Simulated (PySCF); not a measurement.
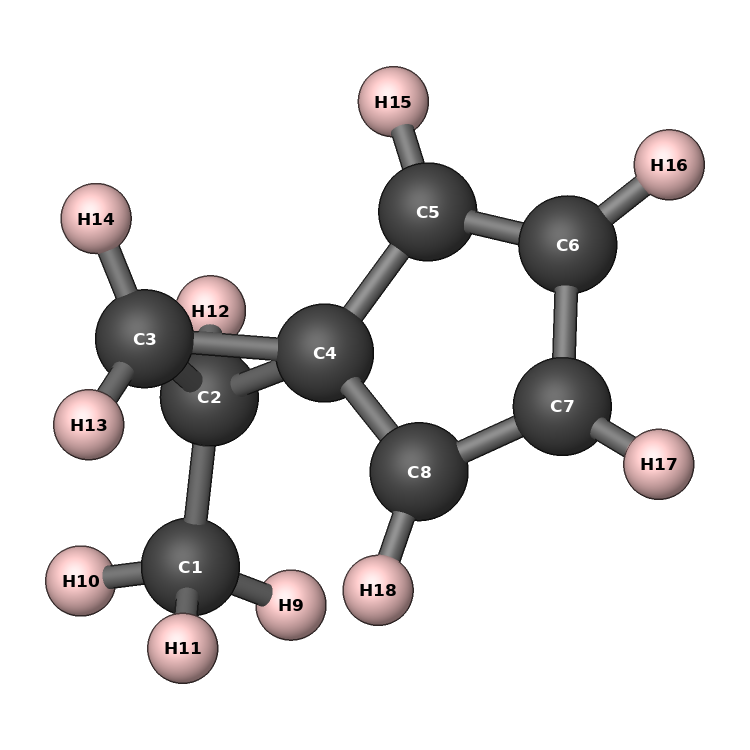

The computed structure is the end point of a PBE0-D3(BJ)/def2-SVP optimisation. No frequency run is at hand to confirm it as a minimum. Properties computed with GIAO B3LYP/pcSseg-1 NMR shielding, non-relativistic, gas phase (PySCF 2.14.0). Principal shieldings σ11 ≤ σ22 ≤ σ33, span Ω = σ33 − σ11, skew κ = 3(σiso − σ22)/Ω.

Give the shielding tensors of the C atoms.

```csv
atom,σ11,σ22,σ33,σiso,Ω,κ
C1,144.8,152.1,180.3,159.1,35.5,0.59
C2,132.7,155.5,170.7,153.0,37.9,−0.20
C3,142.1,155.2,169.3,155.5,27.1,0.03
C4,86.5,130.0,182.2,132.9,95.8,0.09
C5,−79.9,41.1,129.7,30.3,209.6,−0.15
C6,−59.2,47.2,141.7,43.3,200.9,−0.06
C7,−63.4,44.6,140.5,40.5,203.9,−0.06
C8,−76.5,42.0,141.4,35.6,217.9,−0.09
```

Shieldings and span in ppm.

Run time: the B3LYP/pcSseg-1 NMR shielding run behind this (18 atoms in its input) took 19 s (wall time) on one thread (processor not recorded).
